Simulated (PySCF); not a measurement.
# One shape, several levels: CH2Se (SMILES C=[Se])

Wanted: a comparison of 4 runs (HF/STO-3G, B3LYP/def2-TZVPP, M06-2X/def2-TZVPP, wB97X/def2-TZVPP) of CH2Se. Input form: a Python script.

The calculation is run with PySCF 2.14.0.

1 further run of the same task is left out (set aside as unsound or not needed).

## 1. The system as given

CH2Se has 4 atoms, charge 0, and is taken as a singlet. SMILES: `C=[Se]`. One bond was lengthened or shortened from a relaxed shape.

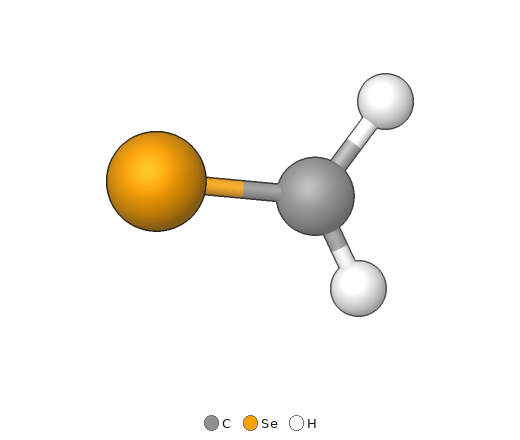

Viewed from a chosen angle; carbon grey, selenium orange, hydrogen white.

## 2. A single-point energy at HF/STO-3G (run 1)

geometry.xyz

```xyz
4
CH2Se
C     -0.060894     0.120477    -0.070371
Se     1.452656     0.441287     0.726989
H     -0.586530    -1.013730    -0.053570
H     -0.599594     0.895687    -0.609601
```

calc.py

```python
from pyscf import gto

mol = gto.M(
    atom='geometry.xyz',
    verbose=3,
    max_memory=1860,
    charge=0,
    basis='sto-3g',
)

mf = mol.RHF()
mf.conv_tol = 1e-10
mf.kernel()
if not mf.converged:
    mf = mf.newton().run(mf.mo_coeff, mf.mo_occ)

e_final = mf.e_tot
print('E = %.10f Eh' % e_final)
```

On the command line:

```console
$ OMP_NUM_THREADS=1 python calc.py
```

The program printed:

```text
converged SCF energy = -2412.03375057148
E = -2412.0337505715 Eh
```

It took 0.86 s on 1 thread of Arm Neoverse V2, shared host; peak memory 0.11 GiB.

## 3. The energy at B3LYP/def2-TZVPP (run 2)

input.py

```python
from pyscf import gto, dft

system = gto.M(
    atom='C -0.060894 0.120477 -0.070371; Se 1.452656 0.441287 0.726989; H -0.586530 -1.013730 -0.053570; H -0.599594 0.895687 -0.609601',
    spin=0,
    basis='def2-tzvpp',
    verbose=3,
    max_memory=1860,
    charge=0,
)

mf = dft.RKS(system)
mf.xc = 'b3lyp'
mf.conv_tol = 1e-10
mf.grids.level = 5
mf.kernel()
if not mf.converged:
    mf = mf.newton().run(mf.mo_coeff, mf.mo_occ)

etot = mf.e_tot
print('E(%s) = %.9f' % ('B3LYP', etot))
```

On the command line:

```console
$ OMP_NUM_THREADS=1 python input.py
```

The program printed:

```text
converged SCF energy = -2440.8608805928
E(B3LYP) = -2440.860880593
```

Run time: 12 s. Hardware: 1 thread of Arm Neoverse V2, shared host; peak memory 0.55 GiB.

Run 3 isn't shown in full; the table further down has it.

## 4. A single-point energy at wB97X/def2-TZVPP (run 4)

mol.xyz

```xyz
4

C     -0.060894     0.120477    -0.070371
Se     1.452656     0.441287     0.726989
H     -0.586530    -1.013730    -0.053570
H     -0.599594     0.895687    -0.609601
```

job.py

```python
from pyscf import gto, dft

mol = gto.Mole()
mol.atom = 'mol.xyz'
mol.spin = 0
mol.charge = 0
mol.verbose = 3
mol.max_memory = 1860
mol.basis = 'def2-tzvpp'
mol.build()

mf = dft.RKS(mol)
mf.xc = 'wb97x'
mf.conv_tol = 1e-10
mf.grids.level = 5
mf.kernel()
if not mf.converged:
    mf = mf.newton().run(mf.mo_coeff, mf.mo_occ)

etot = mf.e_tot
print('Final energy', etot)
```

On the command line:

```console
$ OMP_NUM_THREADS=1 python job.py
```

The program printed:

```text
converged SCF energy = -2440.83925747589
Final energy -2440.839257475894
```

It took 23 s on 1 thread of Arm Neoverse V2, shared host; peak memory 0.55 GiB.

## 5. All runs side by side

```csv
run,level,integration grid,energy (Eh),dipole moment (D),HOMO energy (eV),LUMO energy (eV),wall time
1,HF/STO-3G,–,-2412.033751,1.92,-6.48,4.53,0.86 s
2,B3LYP/def2-TZVPP,5,-2440.860881,1.41,-6.21,-2.98,12 s
3,M06-2X/def2-TZVPP,5,-2440.821440,1.46,-7.55,-1.90,24 s
4,wB97X/def2-TZVPP,5,-2440.839257,1.47,-8.73,-0.59,23 s
```

## 6. Summary of results

```
            quantity           value
 run 4: total energy  -2440.83926 Eh
run 4: dipole moment          1.47 D
  run 4: HOMO energy        -8.73 eV
  run 4: LUMO energy        -0.59 eV
run 4: HOMO–LUMO gap         8.13 eV
```

What this shows: The dipole moment (its size) runs from 1.41 D (B3LYP/def2-TZVPP) to 1.92 D (HF/STO-3G). The two ends differ in method and basis. The HOMO–LUMO gap runs from 3.24 eV (B3LYP/def2-TZVPP) to 11.01 eV (HF/STO-3G). Totals of different functionals can't be ranked against each other. In run 1 the basis is minimal, so the values are rough. All runs together took 60 s, the longest 24 s.
